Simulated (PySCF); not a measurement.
C₂H₁₀B₂S₂ ((H2B-mu-SMe)2)

Input file:

```
{"job": {"kind": "nmr", "xc": "PBE0", "basis": "pcSseg-1"}, "charge": 0, "multiplicity": 1}
B     -0.746717     0.267668     1.471233
H     -1.694195     0.155350     2.216147
H      0.222383     0.865972     1.888221
S     -0.287949    -1.519532     0.813710
C      1.477377    -1.429606     0.426275
B     -1.186124    -0.856089    -0.795757
H     -2.285011    -1.361739    -0.842023
H     -0.487392    -0.951896    -1.782460
S     -1.405212     1.003453    -0.220631
C      0.010223     1.877131    -0.933404
H      1.725162    -2.268833    -0.237099
H      1.734193    -0.483356    -0.062721
H      2.038489    -1.524524     1.365402
H     -0.200437     2.056831    -1.995952
H      0.116417     2.837702    -0.411947
H      0.934443     1.297527    -0.832574
```

Command:

```sh
OMP_NUM_THREADS=1 python probes_run.py task.json out
```

Geometry: PBE0-D3(BJ)/def2-SVP.

These are results of PBE0/pcSseg-1, SCF density, gas phase, non-relativistic in PySCF, not measurements.

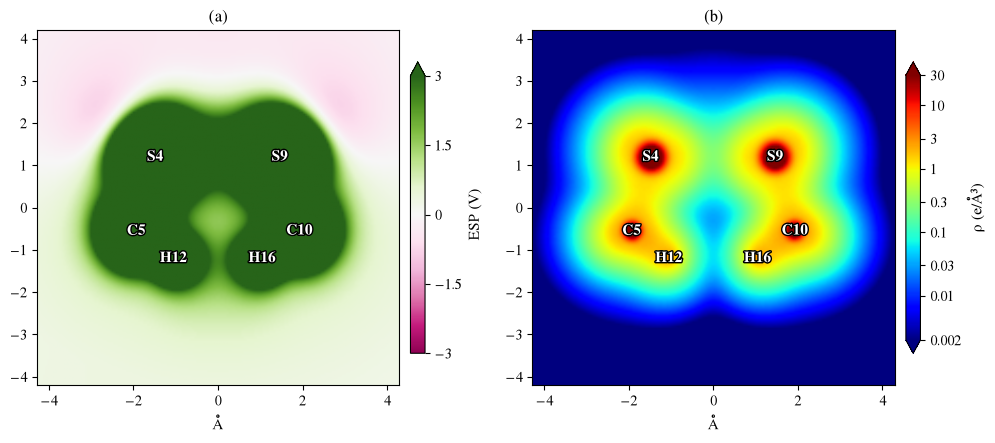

Figure 1. (a) electrostatic potential; (b) total electron density on the plane of atoms S9, C10 and H16.

Question: Describe what can be read from this map.

Answer: Atoms in the plane: S, C and H. C–S (1.81 Å): the density is about 1.2 e/Å³ at the midpoint. C–H (1.10 Å): the density is about 2 e/Å³ at the midpoint. In this plane, outside the dense part of the molecule, the potential is most negative (−0.8 V) near S4 and S9.

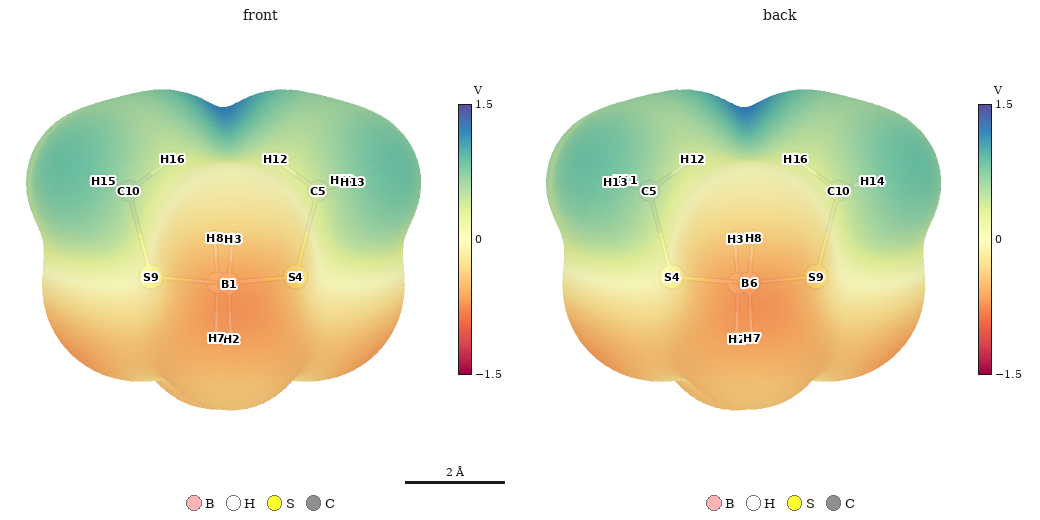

Figure 2. The electrostatic potential painted on the density surface at 0.001 e/bohr³, seen from the front and from behind; the colour scale runs from red (negative) to blue (positive).

Question: Which sites attract a positive test charge, and which a negative one?

Answer: A positive charge is drawn to the negative regions and a negative charge to the positive ones. The most negative region (about −0.7 V, or −16 kcal/mol for a unit charge) lies over H7, the most positive (about +1.2 V, or +28 kcal/mol for a unit charge) over H12 and H16.

Question: What dipole moment does the calculation give?

Answer: Its dipole moment is 3.41 D.

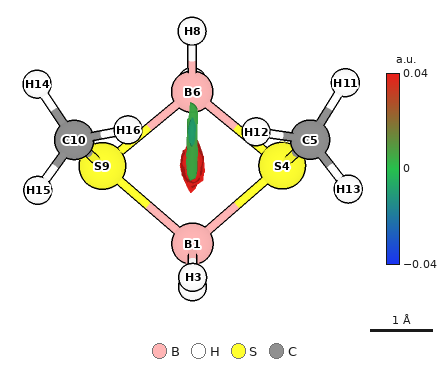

Figure 3. Non-covalent interaction (NCI) plot: the surface where the reduced density gradient is 0.4, for densities under 0.05 a.u., coloured by sign(λ₂)ρ; seen from one side.

Question: What holds or crowds the atoms apart from the covalent bonds?

Answer:
- Between H16 on one side and H12 on the other: a weakly attractive contact (blue-green)
- Between H12 and C5 on one side and H16 and C10 on the other: a weak contact (green)
- Inside the ring or cage of B1, S4, B6 and S9: steric crowding (red)

Time and hardware: the PBE0/pcSseg-1 NMR shielding run behind this (16 atoms in its input) took 21 s of wall time on one thread of Arm Neoverse V2, with a peak memory of 0.98 GiB. The host was shared, so the time is rough.
